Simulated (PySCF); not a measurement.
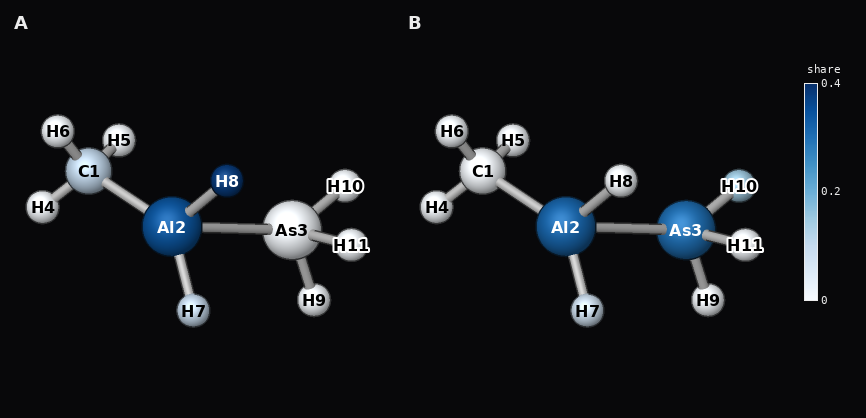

Each panel colours the atoms by their Löwdin share in one orbital (up to four of the largest shares; other atoms are shown as zero). Geometry: a frame of a GFN2-xTB molecular-dynamics simulation, not a minimum. Method: PBE0/def2-SVPD (PySCF 2.14.0).

Question: The panels show the HOMO, LUMO, in some order. Which is which?

Answer: A: HOMO, −7.42 eV; H8 0.38, Al2 0.34, C1 0.10, H7 0.09
B: LUMO, −0.78 eV; Al2 0.32, As3 0.30, H10 0.15, H7 0.08

Timing: the TDDFT PBE0/def2-SVPD run behind this (11 atoms in its input) took 9 s (wall time) on one thread of Arm Neoverse V1, with a peak memory of 0.6 GiB. The host was shared with other jobs.
